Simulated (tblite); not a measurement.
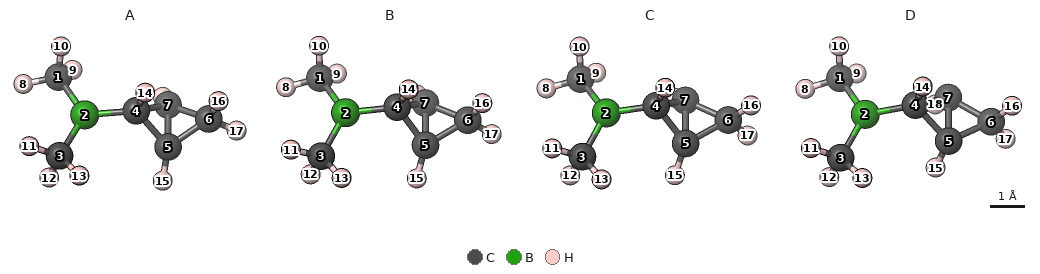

4 geometries from one relaxation of C$_{6}$H$_{11}$B, in shuffled order. Style: ball-and-stick. Shown at a tilt.

Method: GFN2-xTB geometry optimisation, gas phase in tblite 0.8.0. 

> Order the frames from highest to lowest energy.

D, C, B, A. They are steps 0, 7, 18, 55, at +120.9 kJ/mol, +28.5 kJ/mol, +6.55 kJ/mol relative to the last. The energy falls by 120.9 kJ/mol in 55 geometry steps. The largest move after the best rigid fit is that of H17, 0.59 Å. By element the largest moves are H 0.59 Å, C 0.40 Å, B 0.03 Å. Among the contacts that change: C5–C7 1.539 → 1.484 Å, C5–H15 1.116 → 1.069 Å, C7–H18 1.109 → 1.069 Å, B2–C4 1.606 → 1.574 Å. Among the angles between lasting bonds that change: C7–C5–H15 107.5° → 133.7°, C5–C7–H18 108.4° → 133.7°, C6–C7–H18 112.2° → 131.1°.

Run time: the GFN2-xTB geometry optimisation behind this (18 atoms in its input) took 0.32 s of wall time on one thread of Arm Neoverse V1, with a peak memory of 0.18 GiB. The host was shared with other jobs.
